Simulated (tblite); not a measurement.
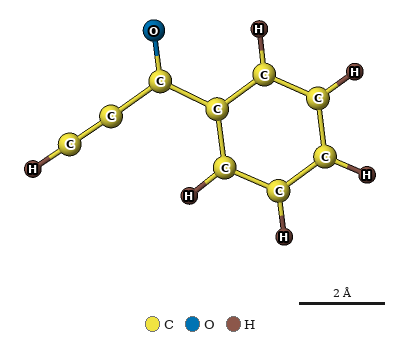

Starting structure of C9H6O. A ball-and-stick model, seen face on.

The calculation used tblite, GFN2-xTB geometry optimisation, gas phase.

```xyz
16

C     2.0074    2.3098   -2.1577
C     1.6386    1.2194   -1.8303
C     1.2404   -0.1215   -1.4311
O     1.6917   -1.0727   -2.0422
C     0.2567   -0.2763   -0.3118
C    -0.1366   -1.5731    0.0404
C    -1.0413   -1.7699    1.0787
C    -1.5631   -0.6748    1.7709
C    -1.1834    0.6113    1.4151
C    -0.2814    0.8190    0.3784
H     2.3202    3.2774   -2.4678
H     0.2699   -2.4379   -0.4826
H    -1.3435   -2.7812    1.3668
H    -2.2742   -0.8369    2.5735
H    -1.6051    1.4744    1.9521
H    -0.0039    1.8419    0.1363
```

> What does the optimiser find from here?

The atom that moves furthest after the best rigid fit is H11 (0.11 Å). Largest moves by element: H 0.11 Å, C 0.08 Å, O 0.02 Å. Among the contacts that change: C9–H15 1.101 → 1.080 Å, C3–C5 1.498 → 1.482 Å, C1–H11 1.063 → 1.051 Å, C2–C3 1.455 → 1.443 Å. Bond angles that change, for instance: C2–C3–C5 118.7° → 115.3°, C1–C2–C3 177.9° → 175.3°, C2–C3–O4 118.8° → 121.3°. Over 37 geometry steps the energy falls by 6.45 kJ/mol. Cost: 0.21 s on 1 thread of Intel(R) Xeon(R) Platinum 8559C, on a shared host.

History of the run:

| step | E − E(0), kJ/mol |
| --- | --- |
| 0 | 0.00 |
| 1 | -0.10 |
| 2 | -2.97 |
| 3 | -4.03 |
| 4 | -4.96 |
| 5 | -5.36 |
| 6 | -5.58 |
| 7 | -5.84 |
| 8 | -6.04 |
| 9 | -6.11 |
| 10 | -6.14 |
| 11 | -6.16 |
| 13 | -6.18 |
| 14 | -6.19 |
| 16 | -6.21 |
| 17 | -6.23 |
| 19 | -6.26 |
| 20 | -6.28 |
| 21 | -6.30 |
| 23 | -6.36 |
| 24 | -6.38 |
| 26 | -6.40 |
| 27 | -6.41 |
| 28 | -6.41 |
| 30 | -6.42 |
| 31 | -6.43 |
| 33 | -6.44 |
| 34 | -6.44 |
| 36 | -6.45 |
| 37 | -6.45 |

The structure at the end:

```xyz
16

C     1.9516    2.3034   -2.1036
C     1.5905    1.2100   -1.7617
C     1.2280   -0.1481   -1.4336
O     1.6955   -1.0891   -2.0401
C     0.2594   -0.2931   -0.3218
C    -0.1370   -1.5782    0.0488
C    -1.0379   -1.7580    1.0795
C    -1.5496   -0.6571    1.7493
C    -1.1602    0.6230    1.3860
C    -0.2593    0.8097    0.3546
H     2.2481    3.2731   -2.3800
H     0.2759   -2.4199   -0.4877
H    -1.3436   -2.7540    1.3636
H    -2.2540   -0.7960    2.5562
H    -1.5614    1.4775    1.9102
H     0.0465    1.8056    0.0689
```

The end point in the same view:

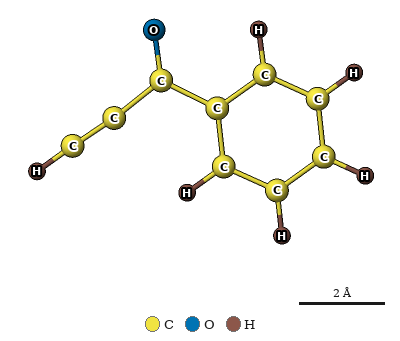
